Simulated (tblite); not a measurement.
# GeH3ClO (SMILES [OH][GeH2][Cl]): GFN1-xTB

Wanted: a geometry optimisation of GeH3ClO. 

Program for the calculation: tblite 0.8.0.

18 further runs of the same task are left out: 18 set aside as unsound or not needed.

## Step 1: The molecule

The species is GeH3ClO (6 atoms), meant as a singlet with charge 0. As SMILES, `[OH][GeH2][Cl]`. The shape comes from GFN2-xTB, which is rough for such elements, and wasn't checked as a minimum. This is one conformer, not always the lowest. The run starts from this shape.

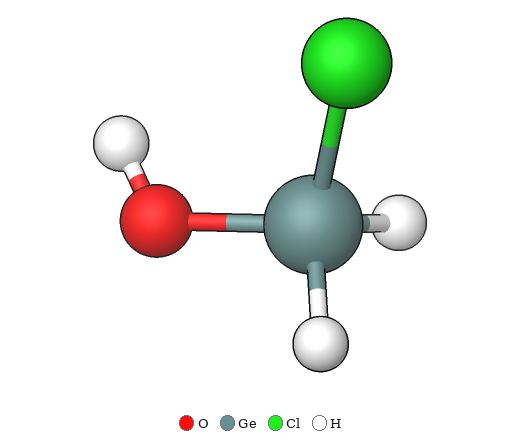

Viewed from a chosen angle; oxygen red, germanium teal, chlorine green, hydrogen white.

## Step 2: A structure relaxation at GFN1-xTB

Contents of geom.xyz:

```xyz
6
start geometry
O     -0.521770    -1.237000    -0.003070
Ge     0.375910     0.238900     0.126350
Cl    -1.004870     1.821610     0.109730
H     -1.232590    -1.299380    -0.638200
H      1.320580     0.381970    -1.043540
H      1.062730     0.093900     1.448740
```

Contents of job.py:

```python
"""GFN1-xTB geometry optimisation"""
import json
import numpy as np
from tblite.interface import Calculator
from tblite.interface import symbols_to_numbers
from scipy.optimize import minimize

symbols = list(map(str, np.loadtxt("geom.xyz", skiprows=2, usecols=0, dtype=str, ndmin=1)))
numbers = np.array(symbols_to_numbers(symbols))
positions = np.loadtxt("geom.xyz", skiprows=2, usecols=(1, 2, 3), ndmin=2) / 0.5291772

calc = Calculator("GFN1-xTB", numbers, positions, charge=0, uhf=0)
calc.set("verbosity", 0)
calc.set("accuracy", 0.01)
last, frames, energies, grads = [None], [], [], []

def fun(x):
    calc.update(x.reshape(-1, 3))
    last[0] = calc.singlepoint(last[0])
    return float(last[0].get('energy')), last[0].get('gradient').ravel()

def show(x):
    e, g = fun(x)
    frames.append(x.reshape(-1, 3).tolist())
    energies.append(e)
    grads.append(g.reshape(-1, 3).tolist())
    print(f"{len(energies) - 1:4d} {e:16.9f} {np.abs(g).max():12.3e} {np.linalg.norm(g):12.3e}")

print("step      energy/Eh       max grad     grad norm")
show(positions.ravel())
opt = minimize(fun, positions.ravel(), jac=True, method="BFGS", callback=show, options={"gtol": 3e-05, "maxiter": 500})
print("converged:", opt.success, "-", opt.message)
fun(opt.x)
result = last[0]
final = opt.x.reshape(-1, 3)
print("final geometry (angstrom)")
for s, p in zip(symbols, final * 0.529177210903):
    print(f"{s:<2} {p[0]:12.6f} {p[1]:12.6f} {p[2]:12.6f}")
print(f"Total energy: {result.get('energy'):.8f} Eh")
eps = np.atleast_2d(result.get("orbital-energies")) * 27.211386
occ = np.atleast_2d(result.get("orbital-occupations"))
filled = occ.sum(axis=0) if eps.shape[0] == 1 else occ[0]
homo = np.nonzero(filled > 0.5)[0].max()
print("  MO   occupation   energy/eV")
for i in range(max(0, homo - 4), min(eps.shape[1], homo + 5)):
    print(f"{i + 1:4d} {filled[i]:10.4f} {eps[0, i]:12.4f}")
mu = result.get("dipole") * 2.541746
print(f"dipole: {np.linalg.norm(mu):.4f} D, components " + " ".join(f"{c:.4f}" for c in mu))
q = result.get("charges")
print("Charges:", " ".join(f"{s}{i + 1}={c:+.4f}" for i, (s, c) in enumerate(zip(symbols, q))))
out = {k: np.asarray(result.get(k)).tolist() for k in ("energy", "gradient", "charges", "dipole", "orbital-energies", "orbital-occupations")}
out.update(symbols=symbols, positions=(positions * 0.529177210903).tolist(), final=final.tolist(), frames=frames, step_energies=energies, grads=grads, success=bool(opt.success))
json.dump(out, open("results.json", "w"))
```

On the command line:

```
python job.py
```

What it wrote:

```text
step      energy/Eh       max grad     grad norm
   0    -12.305639671    2.419e-02    3.191e-02
   1    -12.306447678    1.455e-02    1.947e-02
   2    -12.306958478    1.782e-03    3.457e-03
   3    -12.307008728    1.452e-03    3.130e-03
   4    -12.307078943    1.410e-03    2.942e-03
   5    -12.307100404    1.287e-03    2.489e-03
   6    -12.307107337    9.279e-04    1.955e-03
   7    -12.307115599    7.297e-04    1.428e-03
   8    -12.307119056    6.283e-04    1.394e-03
   9    -12.307122865    5.819e-04    1.459e-03
  10    -12.307127331    7.537e-04    1.646e-03
  11    -12.307134215    8.409e-04    2.037e-03
  12    -12.307144006    1.151e-03    2.526e-03
  13    -12.307156331    1.293e-03    2.771e-03
  14    -12.307169654    1.133e-03    2.504e-03
  15    -12.307179985    8.530e-04    1.920e-03
  16    -12.307186074    7.099e-04    1.610e-03
  17    -12.307190522    7.954e-04    1.592e-03
  18    -12.307195605    1.069e-03    1.796e-03
  19    -12.307202824    1.651e-03    2.256e-03
  20    -12.307213960    1.970e-03    2.884e-03
  21    -12.307229288    1.697e-03    3.267e-03
  22    -12.307243323    1.251e-03    2.549e-03
  23    -12.307251969    7.872e-04    1.613e-03
  24    -12.307255358    6.197e-04    1.193e-03
  25    -12.307257790    7.556e-04    1.605e-03
  26    -12.307261690    9.397e-04    1.721e-03
  27    -12.307268635    1.047e-03    1.979e-03
  28    -12.307280732    9.439e-04    1.757e-03
  29    -12.307298155    7.017e-04    1.285e-03
  30    -12.307308622    1.602e-03    2.981e-03
  31    -12.307312142    7.152e-04    1.839e-03
  32    -12.307316593    5.505e-04    1.207e-03
  33    -12.307320368    5.196e-04    1.215e-03
  34    -12.307323916    8.108e-04    1.383e-03
  35    -12.307329014    9.250e-04    1.352e-03
  36    -12.307332630    6.520e-04    1.054e-03
  37    -12.307334642    5.989e-04    9.910e-04
  38    -12.307335971    7.269e-04    1.156e-03
  39    -12.307337539    7.632e-04    1.318e-03
  40    -12.307339831    7.118e-04    1.371e-03
  41    -12.307342756    6.327e-04    1.157e-03
  42    -12.307345832    3.723e-04    7.523e-04
  43    -12.307347800    2.598e-04    4.663e-04
  44    -12.307348230    6.365e-04    1.115e-03
  45    -12.307348865    3.134e-04    6.879e-04
  46    -12.307349510    2.893e-04    5.297e-04
  47    -12.307350604    2.402e-04    5.283e-04
  48    -12.307351990    4.501e-04    7.821e-04
  49    -12.307353239    4.160e-04    6.709e-04
  50    -12.307353620    4.423e-04    6.908e-04
  51    -12.307354017    9.240e-05    1.936e-04
  52    -12.307354104    7.473e-05    1.629e-04
  53    -12.307354212    6.472e-05    1.493e-04
  54    -12.307354288    7.238e-05    1.494e-04
  55    -12.307354354    1.036e-04    1.658e-04
  56    -12.307354383    1.222e-04    1.818e-04
  57    -12.307354414    1.332e-04    1.950e-04
  58    -12.307354466    1.390e-04    2.092e-04
  59    -12.307354548    1.520e-04    2.363e-04
  60    -12.307354667    1.976e-04    2.983e-04
  61    -12.307354795    1.432e-04    2.159e-04
  62    -12.307354901    4.030e-05    6.295e-05
  63    -12.307354925    1.201e-04    1.747e-04
  64    -12.307354958    4.903e-05    7.588e-05
  65    -12.307354975    4.304e-05    6.594e-05
  66    -12.307354987    6.729e-06    1.062e-05
converged: True - Optimization terminated successfully.
final geometry (angstrom)
O     -0.447148    -1.281134    -0.237305
Ge     0.435879     0.207341     0.099652
Cl    -1.052926     1.730929     0.048928
H     -1.387054    -1.199413    -0.388527
H      1.425266     0.426540    -0.966778
H      1.025973     0.115738     1.444039
Total energy: -12.30735499 Eh
  MO   occupation   energy/eV
   6     2.0000     -14.1722
   7     2.0000     -13.3708
   8     2.0000     -13.3576
   9     2.0000     -13.0223
  10     2.0000     -12.5695
  11     0.0000      -5.4727
  12     0.0000      -4.8368
  13     0.0000      -4.5096
  14     0.0000      -3.6950
dipole: 0.2682 D, components -0.1591 0.2154 -0.0138
Charges: O1=-0.5792 Ge2=+0.4101 Cl3=-0.1116 H4=+0.3468 H5=-0.0331 H6=-0.0330
```

Wall time 0.82 s (1 thread of Intel Xeon at 2.70GHz, shared host).

Steps, from the record of the run:

```tsv
step	energy from the first frame kept (eV)	largest force (eV/Å)
0	0.0000	1.2455
3	-0.0373	0.0991
6	-0.0399	0.0528
9	-0.0404	0.0430
12	-0.0409	0.0707
15	-0.0419	0.0576
18	-0.0423	0.0619
21	-0.0433	0.1090
24	-0.0440	0.0341
27	-0.0443	0.0581
30	-0.0454	0.0889
33	-0.0457	0.0372
36	-0.0461	0.0345
39	-0.0462	0.0444
42	-0.0464	0.0238
45	-0.0465	0.0222
48	-0.0466	0.0294
51	-0.0466	0.0056
54	-0.0467	0.0047
57	-0.0467	0.0070
60	-0.0467	0.0107
63	-0.0467	0.0063
66	-0.0467	0.0004
```

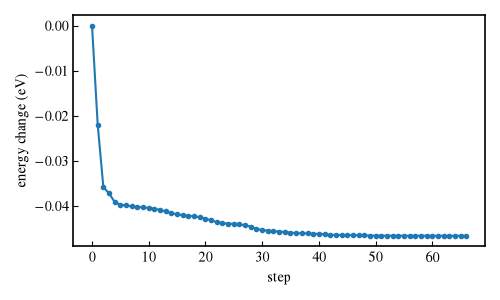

Energy along the run.

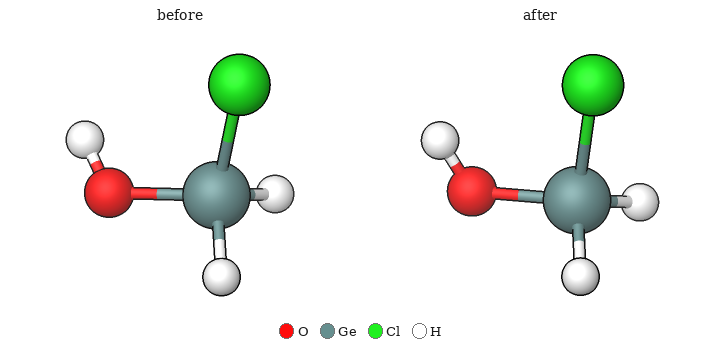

Before and after, at one scale.

After the run. Bond lengths: O1–Ge2 1.763 Å, Ge2–Cl3 2.131 Å, O1–H4 0.955 Å, Ge2–H5 1.471 Å, Ge2–H6 1.471 Å. Angles: O1–Ge2–Cl3 104.4°, O1–Ge2–H5 108.9°, O1–Ge2–H6 108.8°, Cl3–Ge2–H5 110.2°, Cl3–Ge2–H6 110.3°, Ge2–O1–H4 116.8°, H5–Ge2–H6 113.7°.

## Step 3: Results

Level: GFN1-xTB.

| quantity | value |
| --- | --- |
| total energy at the end | -12.30735 Eh |
| dipole moment | 0.27 D |
| HOMO energy | -12.57 eV |
| LUMO energy | -5.47 eV |
| HOMO–LUMO gap | 7.10 eV |

At the final geometry: Bond lengths: O1–Ge2 1.763 Å, Ge2–Cl3 2.131 Å, O1–H4 0.955 Å, Ge2–H5 1.471 Å, Ge2–H6 1.471 Å. Angles: O1–Ge2–Cl3 104.4°, O1–Ge2–H5 108.9°, O1–Ge2–H6 108.8°, Cl3–Ge2–H5 110.2°, Cl3–Ge2–H6 110.3°, Ge2–O1–H4 116.8°, H5–Ge2–H6 113.7°. The optimisation took 66 steps and changed the energy by -0.047 eV. Mulliken charges run from -0.58 on O1 to +0.41 on Ge2.
